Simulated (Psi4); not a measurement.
# CH5AsSi (charge −1): single-point calculation

CH5AsSi, charge −1, multiplicity 2, computed with MP2/def2-SVPD, UHF (Psi4 1.11).

The geometry was optimised with mp2/def2-SVPD.

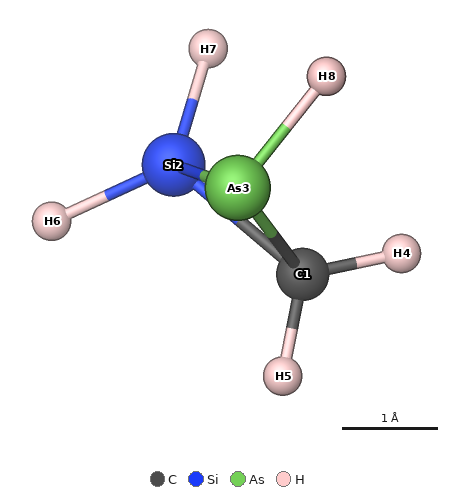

The structure (ball-and-stick view, seen at a tilt; atoms are numbered from 1 in the order of the input). Bond lengths as drawn: As–C 2.07 Å, As–H 1.51 Å, As–Si 2.35 Å, C–H 1.09 to 1.10 Å, C–Si 1.86 Å and H–Si 1.48 Å.

### Input file (calc.inp)
```
memory 1.6 GB

molecule {
  -1 2
  C
  Si 1 r2
  As 1 r3 2 a3
  H 1 r4 2 a4 3 d4
  H 1 r5 4 a5 2 d5
  H 2 r6 1 a6 4 d6
  H 2 r7 6 a7 1 d7
  H 3 r8 1 a8 4 d8

  r2 = 1.859507
  r3 = 2.065511
  a3 = 73.21509
  r4 = 1.093944
  a4 = 120.72585
  d4 = -109.05089
  r5 = 1.095106
  a5 = 112.69837
  d5 = 147.69853
  r6 = 1.475754
  a6 = 117.65401
  d6 = 143.85055
  r7 = 1.475198
  a7 = 114.65061
  d7 = 145.86366
  r8 = 1.51468
  a8 = 92.32821
  d8 = 29.7354
  symmetry c1
}

set globals {
  basis def2-SVPD
  reference uhf
  num_frozen_docc 15
}

result, w = energy("mp2", return_wfn=True)
```

Launch command:
```bash
psi4 calc.inp calc.out -n 1
```

### Log
```
Psi4 1.11 release

    SCF Algorithm Type (re)set to DF.

   => Loading Basis Set <=

    Name: DEF2-SVPD
    Role: ORBITAL
    Keyword: BASIS

         ---------------------------------------------------------
                                   SCF
                              UHF Reference
                        1 Threads,   1525 MiB Core
         ---------------------------------------------------------

  ==> Geometry <==

    Molecular point group: c1
    Full point group: C1

    Geometry (in Angstrom), charge = -1, multiplicity = 2:

       Center              X                  Y                   Z               Mass
    ------------   -----------------  -----------------  -----------------  -----------------
         C            0.012210901111    -1.240882205232    -0.845983316100    12.000000000000
         SI           0.012210901111    -1.240882205232     1.013523683900    27.976926534650
         AS           0.012210901111     0.736628910422    -0.249505756935    74.921594570000
         H           -0.876661836603    -1.547829002679    -1.404913002931     1.007825032230
         H            0.944201601289    -1.490200779299    -1.364144231882     1.007825032230
         H            1.261607760044    -1.625212494538     1.698467175093     1.007825032230
         H           -1.222215108767    -1.648336694141     1.710934900334     1.007825032230
         H           -1.499053502650     0.772169212097    -0.154257180677     1.007825032230

  Running in c1 symmetry.

  Rotational constants: A =      0.41424  B =      0.12214  C =      0.10241 [cm^-1]
  Rotational constants: A =  12418.56987  B =   3661.62859  C =   3070.05154 [MHz]
  Nuclear repulsion =  243.357549426655936

  Charge       = -1
  Multiplicity = 2
  Electrons    = 59
  Nalpha       = 30
  Nbeta        = 29

  ==> Algorithm <==

  SCF Algorithm Type is DF.
  DIIS enabled.
  MOM disabled.
  Fractional occupation disabled.
  Guess Type is SAD.
  Energy threshold   = 1.00e-08
  Density threshold  = 1.00e-08
  Integral threshold = 1.00e-12

  ==> Primary Basis <==

  Basis Set: DEF2-SVPD
    Blend: DEF2-SVPD
    Number of shells: 52
    Number of basis functions: 122
    Number of Cartesian functions: 130
    Spherical Harmonics?: true
    Max angular momentum: 2

   => Loading Basis Set <=

    Name: (DEF2-SVPD AUX)
    Role: JKFIT
    Keyword: DF_BASIS_SCF

  ==> Integral Setup <==

  DFHelper Memory: AOs need 0.068 GiB; user supplied 1.118 GiB.
  SCF_SUBTYPE=INCORE selected. In-core MEM_DF algorithm will be used.
  Using in-core AOs.

  ==> MemDFJK: Density-Fitted J/K Matrices <==

    J tasked:                   Yes
    K tasked:                   Yes
    wK tasked:                   No
    Memory [MiB]:              1144
    Algorithm:                 Core
    Schwarz Cutoff:           1E-12
    Mask sparsity (%):       0.4972
    Fitting Condition:        1E-10

   => Auxiliary Basis Set <=

  Basis Set: (DEF2-SVPD AUX)
    Blend: DEF2-UNIVERSAL-JKFIT
    Number of shells: 153
    Number of basis functions: 559
    Number of Cartesian functions: 715
    Spherical Harmonics?: true
    Max angular momentum: 5

  Minimum eigenvalue in the overlap matrix is 4.4643371706E-04.
  Reciprocal condition number of the overlap matrix is 5.1519009982E-05.
    Using symmetric orthogonalization.

  ==> Pre-Iterations <==

  SCF Guess: Superposition of Atomic Densities via on-the-fly atomic UHF (no occupation information).

   -------------------------
    Irrep   Nso     Nmo
   -------------------------
     A        122     122
   -------------------------
    Total     122     122
   -------------------------

  ==> Iterations <==

                           Total Energy        Delta E     RMS |[F,P]|

   @DF-UHF iter SAD: -2559.42010165621195   -2.55942e+03   0.00000e+00
   @DF-UHF iter   1: -2562.23126267005455   -2.81116e+00   1.70510e-02 ADIIS/DIIS
   @DF-UHF iter   2: -2562.58934855154348   -3.58086e-01   1.41414e-02 ADIIS/DIIS
   @DF-UHF iter   3: -2563.36360731050900   -7.74259e-01   1.30721e-03 ADIIS/DIIS
   @DF-UHF iter   4: -2563.38911582675155   -2.55085e-02   5.47825e-04 ADIIS/DIIS
   @DF-UHF iter   5: -2563.39358458775769   -4.46876e-03   1.76664e-04 ADIIS/DIIS
   @DF-UHF iter   6: -2563.39499764610264   -1.41306e-03   1.07644e-04 ADIIS/DIIS
   @DF-UHF iter   7: -2563.39567345846217   -6.75812e-04   6.90270e-05 DIIS
   @DF-UHF iter   8: -2563.39620297167039   -5.29513e-04   5.35239e-05 DIIS
   @DF-UHF iter   9: -2563.39665419531730   -4.51224e-04   4.29770e-05 DIIS
   @DF-UHF iter  10: -2563.39723516921867   -5.80974e-04   3.45666e-05 DIIS
   @DF-UHF iter  11: -2563.39772559008861   -4.90421e-04   2.96583e-05 DIIS
   @DF-UHF iter  12: -2563.39799134815394   -2.65758e-04   2.87619e-05 DIIS
   @DF-UHF iter  13: -2563.39821488818870   -2.23540e-04   2.87643e-05 DIIS
   @DF-UHF iter  14: -2563.39817778836368    3.70998e-05   2.84006e-05 DIIS
   @DF-UHF iter  15: -2563.39791282524993    2.64963e-04   2.71402e-05 DIIS
   @DF-UHF iter  16: -2563.39769500830062    2.17817e-04   2.46998e-05 DIIS
   @DF-UHF iter  17: -2563.39757101429177    1.23994e-04   2.08439e-05 DIIS
   @DF-UHF iter  18: -2563.39745246556504    1.18549e-04   2.42158e-05 DIIS
   @DF-UHF iter  19: -2563.39744900976075    3.45580e-06   2.40270e-05 DIIS
   @DF-UHF iter  20: -2563.39746343281240   -1.44231e-05   1.75056e-05 DIIS
   @DF-UHF iter  21: -2563.39750206214148   -3.86293e-05   7.78364e-06 DIIS
   @DF-UHF iter  22: -2563.39751046686251   -8.40472e-06   5.43241e-06 DIIS
   @DF-UHF iter  23: -2563.39751460193111   -4.13507e-06   3.35472e-06 DIIS
   @DF-UHF iter  24: -2563.39751619900244   -1.59707e-06   1.38848e-06 DIIS
   @DF-UHF iter  25: -2563.39751659687317   -3.97871e-07   1.01164e-06 DIIS
   @DF-UHF iter  26: -2563.39751666562597   -6.87528e-08   7.44565e-07 DIIS
   @DF-UHF iter  27: -2563.39751671799149   -5.23655e-08   5.55006e-07 DIIS
   @DF-UHF iter  28: -2563.39751682232782   -1.04336e-07   4.25150e-07 DIIS
   @DF-UHF iter  29: -2563.39751680235895    1.99689e-08   3.36211e-07 DIIS
   @DF-UHF iter  30: -2563.39751679803112    4.32783e-09   2.78074e-07 DIIS
   @DF-UHF iter  31: -2563.39751680485824   -6.82712e-09   2.05864e-07 DIIS
   @DF-UHF iter  32: -2563.39751680693507   -2.07683e-09   1.35622e-07 DIIS
   @DF-UHF iter  33: -2563.39751680365316    3.28191e-09   9.72275e-08 DIIS
   @DF-UHF iter  34: -2563.39751680078552    2.86764e-09   6.77529e-08 DIIS
   @DF-UHF iter  35: -2563.39751679896699    1.81853e-09   4.00238e-08 DIIS
   @DF-UHF iter  36: -2563.39751679864730    3.19687e-10   2.64493e-08 DIIS
   @DF-UHF iter  37: -2563.39751679866595   -1.86446e-11   1.51249e-08 DIIS
   @DF-UHF iter  38: -2563.39751679866868   -2.72848e-12   9.60993e-09 DIIS
  Energy and wave function converged.

  ==> Post-Iterations <==

   @Spin Contamination Metric:   1.293929184E-02
   @S^2 Expected:                7.500000000E-01
   @S^2 Observed:                7.629392918E-01
   @S   Expected:                5.000000000E-01
   @S   Observed:                5.000000000E-01

    Orbital Energies [Eh]
    ---------------------

    Alpha Occupied:

       1A   -432.330315     2A    -68.593160     3A    -56.075313
       4A    -49.935159     5A    -49.934882     6A    -49.934408
       7A    -11.047697     8A     -7.811102     9A     -5.961613
      10A     -5.669159    11A     -5.666506    12A     -5.666042
      13A     -4.073093    14A     -4.071414    15A     -4.071374
      16A     -1.901865    17A     -1.899771    18A     -1.899133
      19A     -1.895976    20A     -1.895571    21A     -0.779003
      22A     -0.573657    23A     -0.507600    24A     -0.408039
      25A     -0.342274    26A     -0.326131    27A     -0.248923
      28A     -0.191997    29A     -0.151251    30A      0.072163

    Alpha Virtual:

      31A      0.215553    32A      0.238659    33A      0.264860
      34A      0.275805    35A      0.304710    36A      0.315410
      37A      0.325199    38A      0.336344    39A      0.352154
      40A      0.357242    41A      0.363404    42A      0.391601
      43A      0.400152    44A      0.406639    45A      0.416272
      46A      0.440042    47A      0.466905    48A      0.470065
      49A      0.498028    50A      0.506388    51A      0.528637
      52A      0.534507    53A      0.537925    54A      0.548532
      55A      0.552667    56A      0.571214    57A      0.574154
      58A      0.597421    59A      0.611080    60A      0.620366
      61A      0.640044    62A      0.643978    63A      0.669717
      64A      0.677939    65A      0.697911    66A      0.716561
      67A      0.720852    68A      0.726964    69A      0.748668
      70A      0.771194    71A      0.824725    72A      0.877279
      73A      0.936072    74A      0.953904    75A      1.000867
      76A      1.019776    77A      1.040688    78A      1.068455
      79A      1.087479    80A      1.099261    81A      1.105566
      82A      1.134805    83A      1.149964    84A      1.163348
      85A      1.181025    86A      1.202366    87A      1.231155
      88A      1.312849    89A      1.352166    90A      1.367216
      91A      1.382691    92A      1.452173    93A      1.485424
      94A      1.516705    95A      1.542491    96A      1.576614
      97A      1.735231    98A      2.021986    99A      2.092186
     100A      2.137226   101A      2.171837   102A      2.189293
     103A      2.221962   104A      2.265908   105A      2.292721
     106A      2.316946   107A      2.345714   108A      2.460293
     109A      2.476208   110A      2.546136   111A      2.564642
     112A      2.737334   113A      2.749234   114A      2.806677
     115A      2.968396   116A      3.435878   117A      3.520310
     118A      3.571137   119A      3.581537   120A      3.632374
     121A      3.641690   122A      3.781987

    Beta Occupied:

       1A   -432.330099     2A    -68.592352     3A    -56.075100
       4A    -49.934996     5A    -49.934476     6A    -49.933706
       7A    -11.039026     8A     -7.810587     9A     -5.960337
      10A     -5.668980    11A     -5.666625    12A     -5.663462
      13A     -4.071292    14A     -4.070795    15A     -4.070079
      16A     -1.901060    17A     -1.899205    18A     -1.898042
      19A     -1.895436    20A     -1.894714    21A     -0.764233
      22A     -0.565827    23A     -0.499879    24A     -0.402818
      25A     -0.333324    26A     -0.325392    27A     -0.241359
      28A     -0.164487    29A     -0.140441

    Beta Virtual:

      30A      0.222975    31A      0.244075    32A      0.259459
      33A      0.278466    34A      0.300703    35A      0.315628
      36A      0.335296    37A      0.340921    38A      0.347303
      39A      0.365561    40A      0.367636    41A      0.374026
      42A      0.401722    43A      0.410668    44A      0.418483
      45A      0.430505    46A      0.447280    47A      0.474476
      48A      0.489276    49A      0.505741    50A      0.514090
      51A      0.535053    52A      0.539141    53A      0.543506
      54A      0.558634    55A      0.560695    56A      0.576825
      57A      0.579700    58A      0.603618    59A      0.617293
      60A      0.628802    61A      0.643977    62A      0.653886
      63A      0.673778    64A      0.683584    65A      0.704920
      66A      0.720606    67A      0.725698    68A      0.732082
      69A      0.751907    70A      0.774339    71A      0.827903
      72A      0.885599    73A      0.939195    74A      0.958331
      75A      1.003145    76A      1.023051    77A      1.044937
      78A      1.074068    79A      1.091470    80A      1.109284
      81A      1.117250    82A      1.140482    83A      1.153051
      84A      1.169379    85A      1.186078    86A      1.213537
      87A      1.236551    88A      1.318476    89A      1.355896
      90A      1.370597    91A      1.388697    92A      1.457407
      93A      1.492905    94A      1.517431    95A      1.545182
      96A      1.578471    97A      1.741553    98A      2.025900
      99A      2.093248   100A      2.137036   101A      2.173633
     102A      2.190871   103A      2.223693   104A      2.267101
     105A      2.293269   106A      2.318577   107A      2.348357
     108A      2.465798   109A      2.480773   110A      2.548512
     111A      2.566330   112A      2.739674   113A      2.753888
     114A      2.811209   115A      2.972231   116A      3.439342
     117A      3.521840   118A      3.573668   119A      3.584414
     120A      3.634915   121A      3.643935   122A      3.783965

    Final Occupation by Irrep:
              A
    DOCC [    29 ]
    SOCC [     1 ]
    NA   [    30 ]
    NB   [    29 ]

  @DF-UHF Final Energy: -2563.39751679866868

   => Energetics <=

    Nuclear Repulsion Energy =            243.3575494266559360
    One-Electron Energy =               -4065.9717606448411971
    Two-Electron Energy =                1259.2166944195162159
    Total Energy =                      -2563.3975167986691304

  UHF NO Occupations:
  HONO-2 :   28  A 1.9986592
  HONO-1 :   29  A 1.9963612
  HONO-0 :   30  A 1.0000000
  LUNO+0 :   31  A 0.0036388
  LUNO+1 :   32  A 0.0013408
  LUNO+2 :   33  A 0.0006429
  LUNO+3 :   34  A 0.0004369

Computation Completed

Properties will be evaluated at   0.000000,   0.000000,   0.000000 [a0]

Properties computed using the SCF density matrix

 Multipole Moments:

 ------------------------------------------------------------------------------------
     Multipole            Electronic (a.u.)      Nuclear  (a.u.)        Total (a.u.)
 ------------------------------------------------------------------------------------

 L = 1.  Multiply by 2.5417464519 to convert [e a0] to [Debye]
 Dipole X            :          1.3588128           -1.4077389           -0.0489261
 Dipole Y            :         11.7411235          -11.4296302            0.3114934
 Dipole Z            :         -1.8452331            2.5810434            0.7358103
 Magnitude           :                                                    0.8005240

 ------------------------------------------------------------------------------------

	total time  =          3 seconds =       0.05 minutes

  //>>>>>>>>>>>>>>>>>>>>>>>>>>>>>>>>>>>//
  //               DFMP2               //
  //<<<<<<<<<<<<<<<<<<<<<<<<<<<<<<<<<<<//

   => Loading Basis Set <=

    Name: (DEF2-SVPD AUX)
    Role: RIFIT
    Keyword: DF_BASIS_MP2

	 --------------------------------------------------------
	                          DF-MP2
	      2nd-Order Density-Fitted Moller-Plesset Theory
	              UMP2 Wavefunction,   1 Threads

	 --------------------------------------------------------

	 --------------------------------------------------------
	                 NBF =   122, NAUX =   400
	 --------------------------------------------------------
	   CLASS    FOCC     OCC    AOCC    AVIR     VIR    FVIR
	   ALPHA      15      30      15      92      92       0
	    BETA      15      29      14      93      93       0
	 --------------------------------------------------------

	-----------------------------------------------------------
	 ==================> DF-MP2 Energies <====================
	-----------------------------------------------------------
	 Reference Energy          =   -2563.3975167986686756 [Eh]
	 Singles Energy            =      -0.0000000000000000 [Eh]
	 Same-Spin Energy          =      -0.1404312832050910 [Eh]
	 Opposite-Spin Energy      =      -0.3822787404709770 [Eh]
	 Correlation Energy        =      -0.5227100236760680 [Eh]
	 Total Energy              =   -2563.9202268223448300 [Eh]
	-----------------------------------------------------------
	 ================> DF-SCS-MP2 Energies <==================
	-----------------------------------------------------------
	 SCS Same-Spin Scale       =       0.3333333333333333 [-]
	 SCS Opposite-Spin Scale   =       1.2000000000000000 [-]
	 SCS Same-Spin Energy      =      -0.0468104277350303 [Eh]
	 SCS Opposite-Spin Energy  =      -0.4587344885651724 [Eh]
	 SCS Correlation Energy    =      -0.5055449163002027 [Eh]
	 SCS Total Energy          =   -2563.9030617149687714 [Eh]
	-----------------------------------------------------------

	total time  =          0 seconds =       0.00 minutes

    Psi4 run time: 0:00:03.83
```

### Key numbers

| quantity | value |
| --- | --- |
| outcome | converged |
| total energy | −2563.920227 hartree |
| SCF energy | −2563.397517 hartree |
| MP2 energy | −2563.920227 hartree |
| correlation energy | −0.522710 hartree |
| basis functions | 122 |
| ⟨S²⟩ | 0.763 |
| hardware | 1 thread of Intel Xeon (Granite Rapids), 64 GiB of memory available, shared host |
| wall time | 4.8 s |
| peak memory | 0.27 GiB |

### Notes

Further notes kept with the run: unbound anion.
